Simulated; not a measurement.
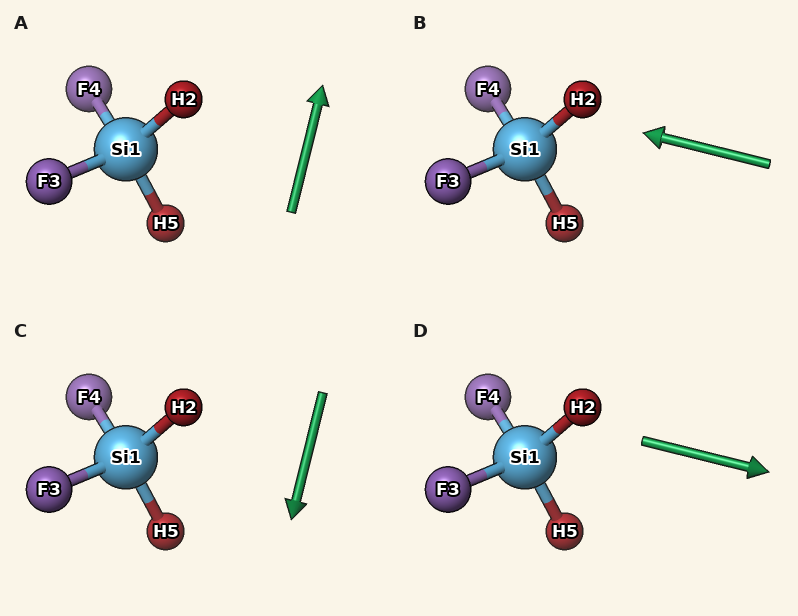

The same molecule four times, each with an arrow. The computed structure is the end point of a PBE0-D4/def2-TZVP optimisation. Level of theory: RKS PBE0-D4/def2-TZVP.

> Which arrow points along the dipole moment, from the negative to the positive end?

D. The dipole moment is 1.47 D; it points from the side of F3, F4 to the side of H2, H5 (the outermost atoms at the two ends).

Run time: the PBE0-D4/def2-TZVP vibrational analysis behind this (5 atoms in its input) needed 9.5 s of wall time on 4 threads of Arm Neoverse V1. The host was shared with other jobs. The program was a development build.
